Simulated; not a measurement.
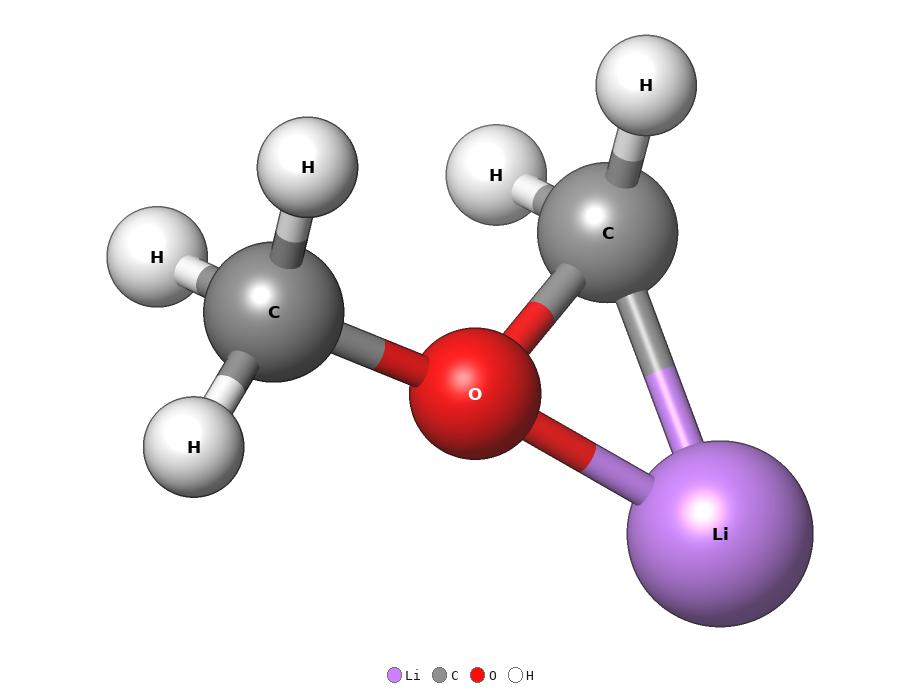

The geometry was computed by an optimisation with PBE0-D4/def2-TZVP. No frequency run is at hand to confirm it as a minimum. Level of theory: RKS PBE0-D4/def2-TZVPP.

Question: What is the LUMO energy (Kohn–Sham orbital)?

Answer: −0.65 eV.

Question: What is the HOMO energy (Kohn–Sham orbital)?

Answer: −4.83 eV.

Question: What is the dispersion correction?

Answer: −9.9 kJ/mol.

Time and hardware: the PBE0-D4/def2-TZVPP run behind this (9 atoms in its input) needed 2 s of wall time on 2 threads of Arm Neoverse V2. The host was shared with other jobs. The program was a development build.
